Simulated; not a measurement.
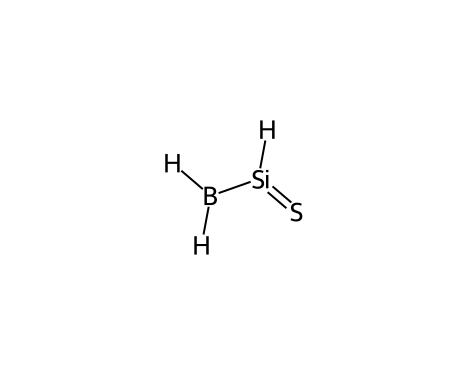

(Drawn from a calculation with the program.)

> Write the SMILES.

B[SiH]=S

> Give the formula, hydrogens included.

BH3SSi.

> An optimisation with PBE0-D4/def2-TZVP gave a structure of which point group?

Cs.

The PBE0-D4/def2-TZVP relaxation behind this (6 atoms in its input) took 40 s (wall time) on 2 threads of Arm Neoverse V2. The host was shared, and the program was a development build.
